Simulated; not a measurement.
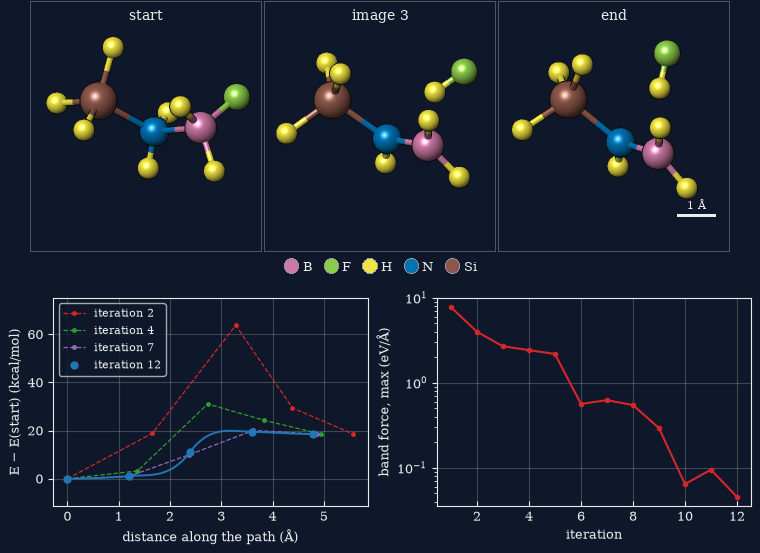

NEB run on BSiNH₇F. Images are numbered from 0 (start) to 4 (end). The plot follows the band through its iterations. The picture is a ball-and-stick view, seen from a free direction.

The calculation used an electronic-structure code, RKS PBE-D4/cc-pVDZ. Run with 3 movable images; no climbing image; force threshold 0.05 eV/Å; iteration limit 60; starting path through a guess of the saddle point.

### Did the band converge, and can the barrier be trusted?

The run is converged, with reservations. The band converged in 12 iterations. The largest component of the band force went from 7.7 to 0.045 eV/Å. No image climbed, so unless symmetry puts the highest image on the saddle point, the true maximum along this path can be higher. So few images resolve the path coarsely. The first iteration put the highest image at 107.1 kcal/mol. The energy climbs by 19.5 kcal/mol to image 3 and then falls by 1.0 kcal/mol, so the end point sits at +18.5 kcal/mol.

Cost: 56 s on 2 threads of Arm Neoverse V2, with other jobs on the host, peak memory 0.13 GiB.
